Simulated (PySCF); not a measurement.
# NMR shielding calculation of C$_{6}$H$_{11}$FO$_{2}$S

C$_{6}$H$_{11}$FO$_{2}$S, SMILES CS[C@@H]1COCO[C@@H]1CF, computed with GIAO PW91/cc-pVDZ NMR shielding, non-relativistic, gas phase (PySCF 2.14.0).

The geometry comes from this level: GFN1-xTB. Figures and captions count atoms from 1; the log counts them from 0 in places.

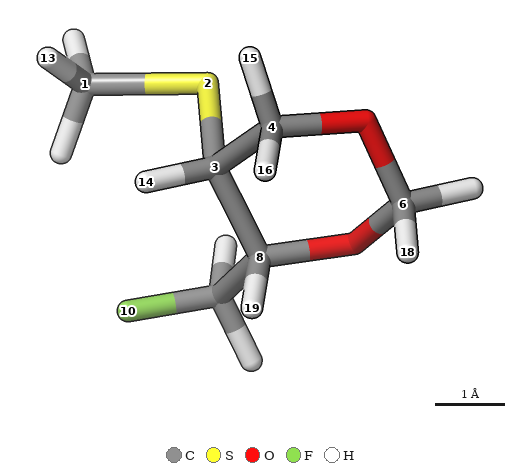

The structure as given in the input (stick view, seen at a tilt; atoms are numbered from 1 in the order of the input). Bond lengths as drawn: C–C 1.53 to 1.54 Å, C–F 1.37 Å, C–H 1.09 to 1.11 Å, C–O 1.40 to 1.42 Å and C–S 1.81 to 1.83 Å.

The input
```
{"job": {"xc": "PW91", "basis": "cc-pVDZ", "grid": 1, "kind": "nmr", "pop": false}, "charge": 0, "multiplicity": 1}
C      2.909091    -0.179052     0.126527
S      1.398322    -1.101604    -0.263501
C      0.162893    -0.063125     0.594271
C     -0.737395    -0.956785     1.455608
O     -1.582085    -1.748823     0.643706
C     -2.363980    -1.008905    -0.249653
O     -1.598341    -0.173612    -1.083823
C     -0.740210     0.709959    -0.383231
C      0.048436     1.455719    -1.456038
F      0.885871     2.343755    -0.834164
H      3.713331    -0.679149    -0.408757
H      2.842269     0.853818    -0.209662
H      3.121549    -0.202043     1.194641
H      0.682575     0.652726     1.236641
H     -0.133399    -1.651105     2.047102
H     -1.339060    -0.328851     2.137093
H     -2.872368    -1.726325    -0.903839
H     -3.111413    -0.401013     0.305737
H     -1.340046     1.435753     0.199052
H      0.664280     0.761764    -2.037470
H     -0.619241     2.023839    -2.110712
```

The first line tells a small driver script what to run in PySCF; the rest is the geometry in Å.

Hardware: 1 CPU thread, shared host.

Command:
```bash
OMP_NUM_THREADS=1 python <driver script> task.json out
```

Output
```
final grid: 80248 points
cycle   1  E = -883.3724721197  dE =  1.221e+00  |g| = 9.447e-01  |ddm| = 8.651e+00
cycle   2  E = -882.9576652507  dE =  4.148e-01  |g| = 1.749e+00  |ddm| = 3.845e+00
cycle   3  E = -883.5371213492  dE = -5.795e-01  |g| = 1.852e-01  |ddm| = 2.543e+00
cycle   4  E = -883.5432948375  dE = -6.173e-03  |g| = 8.759e-02  |ddm| = 4.035e-01
cycle   5  E = -883.5449338081  dE = -1.639e-03  |g| = 2.335e-02  |ddm| = 1.532e-01
cycle   6  E = -883.5450503248  dE = -1.165e-04  |g| = 8.287e-03  |ddm| = 5.035e-02
cycle   7  E = -883.5450671998  dE = -1.688e-05  |g| = 1.637e-03  |ddm| = 1.536e-02
cycle   8  E = -883.5450677340  dE = -5.342e-07  |g| = 7.162e-04  |ddm| = 3.341e-03
cycle   9  E = -883.5450678478  dE = -1.138e-07  |g| = 1.438e-04  |ddm| = 1.170e-03
cycle  10  E = -883.5450678512  dE = -3.403e-09  |g| = 7.283e-05  |ddm| = 2.807e-04
cycle  11  E = -883.5450678522  dE = -1.002e-09  |g| = 1.495e-05  |ddm| = 1.108e-04
cycle  12  E = -883.5450678522  dE = -4.752e-11  |g| = 5.985e-06  |ddm| = 3.156e-05
converged SCF energy = -883.5450678522

GIAO shielding tensors (ppm)
atom      isotropic    diamagn.    paramagn.     s11        s22        s33       span
  0 C      172.305     247.474     -75.168    152.709    167.946    196.260     43.551
  1 S      576.834    1060.433    -483.599    448.527    515.564    766.411    317.883
  2 C      139.297     252.990    -113.693    118.873    123.936    175.081     56.208
  3 C      120.062     249.014    -128.952    103.902    116.210    140.075     36.172
  4 O      261.860     393.377    -131.517    186.204    281.294    318.084    131.880
  5 C      100.302     245.892    -145.591     76.888    100.910    123.108     46.220
  6 O      258.550     394.600    -136.050    196.589    268.870    310.191    113.601
  7 C      115.478     250.266    -134.787     96.618    108.005    141.812     45.194
  8 C      110.496     246.403    -135.907     80.143     88.648    162.698     82.555
  9 F      433.024     472.671     -39.647    388.920    447.167    462.986     74.067
 10 H       29.906      29.151       0.755     25.063     26.412     38.244     13.181
 11 H       29.198      31.829      -2.630     22.700     29.764     35.132     12.432
 12 H       29.452      30.724      -1.272     24.123     27.441     36.792     12.669
 13 H       29.472      36.378      -6.906     26.173     28.758     33.485      7.312
 14 H       26.913      31.037      -4.124     23.125     26.661     30.954      7.829
 15 H       27.338      31.483      -4.145     23.216     26.730     32.067      8.851
 16 H       26.441      28.210      -1.769     22.372     25.299     31.651      9.279
 17 H       26.442      29.144      -2.702     20.957     26.428     31.941     10.983
 18 H       27.500      33.607      -6.107     24.895     26.500     31.104      6.210
 19 H       26.108      32.030      -5.922     23.515     27.131     27.680      4.165
 20 H       26.997      28.499      -1.502     23.238     27.566     30.186      6.948
```

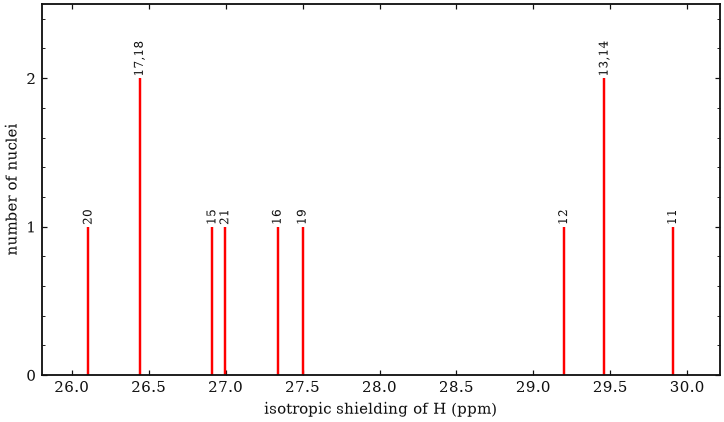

Isotropic shieldings of the hydrogen nuclei in this fixed geometry, labelled by atom number; shielding grows to the right, so chemical shift grows to the left. The least shielded is H20 (26.1 ppm), the most shielded H11 (29.9 ppm).

Key numbers

| quantity | value |
| --- | --- |
| outcome | converged |
| total energy | −883.545068 hartree |
| HOMO | −5.01 eV |
| LUMO | 0.30 eV |
| dipole moment | 1.65 D |
| isotropic shielding, C | 100.3 to 172.3 ppm |
| isotropic shielding, S | 576.8 ppm |
| isotropic shielding, O | 258.5 to 261.9 ppm |
| isotropic shielding, F | 433.0 ppm |
| isotropic shielding, H | 26.1 to 29.9 ppm |
| wall time | 70 s |
| peak memory | 0.76 GiB |

Hardware used: one thread of Arm Neoverse N1. The machine was shared with other jobs.
